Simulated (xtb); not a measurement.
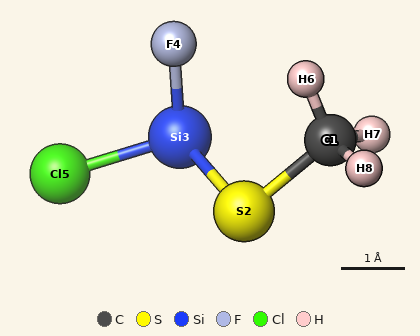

Fig. 1: The structure as given in the input (ball-and-stick view, seen at a tilt; atoms are numbered from 1 in the order of the input). Bond lengths as drawn: Cl–Si 2.01 Å, C–H 1.08 Å, C–S 1.82 Å, F–Si 1.63 Å and S–Si 2.16 Å.

# Energy and gradient calculation of CH3ClFSSi

System: CH3ClFSSi, multiplicity 2, SMILES CS[Si](F)Cl.
Method: GFN0-xTB (xtb 6.7.1).

The geometry was optimised with GFN2-xTB.

## Input file (struc.xyz)
```
8
start
C     -0.965230    -0.998060     0.069560
S     -0.072940    -0.100520    -1.238170
Si     1.502310     0.786960    -0.052820
F      0.714230     1.421070     1.221730
Cl     2.351940     2.355460    -0.974460
H     -1.244110    -0.313730     0.863660
H     -0.341390    -1.798220     0.452450
H     -1.852610    -1.410060    -0.397660
```

## File input.inp
```
$chrg 0
$spin 1
$end
```

Machine: 1 thread of Intel Xeon @ 2.50GHz (Skylake/Cascade Lake), 176 GiB of memory available, shared host.

Run as:
```bash
xtb struc.xyz -I input.inp --gfn0 --grad --parallel 1 > struc.out 2> xtb.err
```

## Log
```
* xtb version 6.7.1
   ID    Z sym.   atoms
    1    6 C      1
    2   16 S      2
    3   14 Si     3
    4    9 F      4
    5   17 Cl     5
    6    1 H      6-8

           -------------------------------------------------
          |                Calculation Setup                |
           -------------------------------------------------

          program call               : xtb struc.xyz -I input.inp --gfn0 --grad --parallel 1
          coordinate file            : struc.xyz
          omp threads                :                     1

########################################################################
[WARNING] Please study the warnings concerning your input carefully
-1- prog_main_parseArguments: The use of '--gfn0' is discouraged, please use '--gfn 0' next time
########################################################################

           -------------------------------------------------
          |                 G F N 0 - x T B                 |
           -------------------------------------------------

      * Hamiltonian:
        H0-scaling (s, p, d)           2.000000    2.486800    2.270000
        zeta-weighting                 1.000000
      * Dispersion:
        s8                             2.850000
        a1                             0.800000
        a2                             4.600000
        s9                             0.000000
      * Repulsion:
        kExp                           1.500000
        rExp                           1.000000
      * Coulomb:
        alpha                          0.000000
        third order                    atomic
        anisotropic                    false
      * Polar bond correction:
        rad-shift                      0.053700
        strength                      -0.012900
        en-exp                         3.484700
        en-scale                       0.509700

          ...................................................
          :                      SETUP                      :
          :.................................................:
          :  # basis functions                  44          :
          :  # atomic orbitals                  41          :
          :  # shells                           19          :
          :  # electrons                        31          :
          :  electronic temp.          300.0000000     K    :
          :  accuracy                    1.0000000          :
          :  -> integral cutoff          0.2500000E+02      :
          :  -> integral neglect         0.1000000E-07      :
          ...................................................
  Checking positiv definite overlap ...  done.

         #    Occupation            Energy/Eh            Energy/eV
      -------------------------------------------------------------
         1        2.0000           -0.9714202             -26.4337
       ...           ...                  ...                  ...
        10        2.0000           -0.4591595             -12.4944
        11        2.0000           -0.4557026             -12.4003
        12        2.0000           -0.4458192             -12.1314
        13        2.0000           -0.4411302             -12.0038
        14        2.0000           -0.4347055             -11.8289
        15        2.0000           -0.4103076             -11.1650
        16        1.0000           -0.3263492              -8.8804 (HOMO)
        17                         -0.2383125              -6.4848 (LUMO)
        18                         -0.2226160              -6.0577
        19                         -0.1925523              -5.2396
        20                         -0.1400600              -3.8112
        21                         -0.1271585              -3.4602
       ...                                ...                  ...
        41                          0.7502659              20.4158
      -------------------------------------------------------------
                  HL-Gap            0.0880367 Eh            2.3956 eV
             Fermi-level            0.0000000 Eh            0.0000 eV

 EHT (total)                   0 d,  0 h,  0 min,  0.004 sec
 EHT setup                      ...        0 min,  0.000 sec (  2.265%)
 Coordination number            ...        0 min,  0.000 sec (  0.699%)
 EEQ model density              ...        0 min,  0.000 sec (  1.015%)
 D4 Dispersion                  ...        0 min,  0.000 sec (  2.572%)
 Integral evaluation            ...        0 min,  0.001 sec ( 28.945%)
 Cholesky factorization         ...        0 min,  0.000 sec (  1.589%)
 Zeroth order Hamiltonian       ...        0 min,  0.000 sec ( 11.301%)
 Gradient calculation           ...        0 min,  0.002 sec ( 45.145%)

         :::::::::::::::::::::::::::::::::::::::::::::::::::::
         ::                     SUMMARY                     ::
         :::::::::::::::::::::::::::::::::::::::::::::::::::::
         :: total energy             -16.999808629757 Eh    ::
         :: gradient norm              0.025991807915 Eh/a0 ::
         :: HOMO-LUMO gap              2.395600293885 eV    ::
         ::.................................................::
         :: H0 energy                -17.006101180416 Eh    ::
         :: repulsion energy           0.106962017332 Eh    ::
         :: electrostat energy        -0.098213476689 Eh    ::
         :: -> Gsolv                   0.000000000000 Eh    ::
         ::    -> Gsasa                0.000000000000 Eh    ::
         ::    -> Gshift               0.000000000000 Eh    ::
         :: dispersion energy         -0.002455989984 Eh    ::
         :: short-range corr.         -0.000000000000 Eh    ::
         :: add. restraining           0.000000000000 Eh    ::
         :: total charge              -0.000000000000 e     ::
         :::::::::::::::::::::::::::::::::::::::::::::::::::::

           -------------------------------------------------
          |                Property Printout                |
           -------------------------------------------------

    * Orbital Energies and Occupations

         #    Occupation            Energy/Eh            Energy/eV
      -------------------------------------------------------------
         1        2.0000           -0.9714202             -26.4337
       ...           ...                  ...                  ...
         4        2.0000           -0.6200044             -16.8712
         5        2.0000           -0.5390264             -14.6677
         6        2.0000           -0.5342366             -14.5373
         7        2.0000           -0.5170402             -14.0694
         8        2.0000           -0.4862220             -13.2308
         9        2.0000           -0.4610284             -12.5452
        10        2.0000           -0.4591595             -12.4944
        11        2.0000           -0.4557026             -12.4003
        12        2.0000           -0.4458192             -12.1314
        13        2.0000           -0.4411302             -12.0038
        14        2.0000           -0.4347055             -11.8289
        15        2.0000           -0.4103076             -11.1650
        16        1.0000           -0.3263492              -8.8804 (HOMO)
        17                         -0.2383125              -6.4848 (LUMO)
        18                         -0.2226160              -6.0577
        19                         -0.1925523              -5.2396
        20                         -0.1400600              -3.8112
        21                         -0.1271585              -3.4602
        22                         -0.0955556              -2.6002
        23                         -0.0931889              -2.5358
        24                         -0.0718049              -1.9539
        25                         -0.0675736              -1.8388
        26                         -0.0639252              -1.7395
        27                         -0.0613296              -1.6689
       ...                                ...                  ...
        41                          0.7502659              20.4158
      -------------------------------------------------------------
                  HL-Gap            0.0880367 Eh            2.3956 eV
             Fermi-level            0.0000000 Eh            0.0000 eV

     #   Z          covCN         q      C6AA      α(0)
     1   6 C        3.746    -0.397    32.668     8.250
     2  16 S        1.844    -0.063   141.096    20.028
     3  14 Si       2.384     0.566   198.510    29.925
     4   9 F        0.705    -0.282    12.171     4.020
     5  17 Cl       0.806    -0.288   106.193    15.752
     6   1 H        0.925     0.165     1.294     1.779
     7   1 H        0.925     0.140     1.464     1.892
     8   1 H        0.925     0.159     1.331     1.804

 Mol. C6AA /au·bohr⁶  :       2339.696413
 Mol. C8AA /au·bohr⁸  :     103935.853085
 Mol. α(0) /au        :         83.449525

Wiberg/Mayer (AO) data.
largest (>0.10) Wiberg bond orders for each atom

 ---------------------------------------------------------------------------
     #   Z sym  total        # sym  WBO       # sym  WBO       # sym  WBO
 ---------------------------------------------------------------------------
     1   6 C    3.963 --     2 S    0.985     7 H    0.978     6 H    0.977
                             8 H    0.976
     2  16 S    2.145 --     3 Si   1.082     1 C    0.985
     3  14 Si   3.349 --     5 Cl   1.179     2 S    1.082     4 F    1.026
     4   9 F    1.088 --     3 Si   1.026
     5  17 Cl   1.246 --     3 Si   1.179
     6   1 H    0.988 --     1 C    0.977
     7   1 H    0.987 --     1 C    0.978
     8   1 H    0.985 --     1 C    0.976
 ---------------------------------------------------------------------------

Topologies differ in total number of bonds
Writing topology from bond orders to xtbtopo.mol

 dipole moment from electron density (au)
     X       Y       Z
   0.5688  -0.8405   0.3857  total (Debye):    2.760

           -------------------------------------------------
          | TOTAL ENERGY              -16.999808629757 Eh   |
          | GRADIENT NORM               0.025991807915 Eh/α |
          | HOMO-LUMO GAP               2.395600293885 eV   |
           -------------------------------------------------

------------------------------------------------------------------------
------------------------------------------------------------------------
 total:
 *  cpu-time:     0 d,  0 h,  0 min,  0.017 sec
 * ratio c/w:     0.999 speedup
 SCF:
 *  cpu-time:     0 d,  0 h,  0 min,  0.004 sec
 * ratio c/w:     0.994 speedup
```

## Summary

| quantity | value |
| --- | --- |
| outcome | converged |
| electrons treated | 31 |
| total energy | −16.999809 hartree |
| dispersion energy | −0.002456 hartree |
| basis functions | 44 |
| largest force | 0.956 eV/Å |
| dipole moment | 2.76 D |
| peak memory | 0.07 GiB |
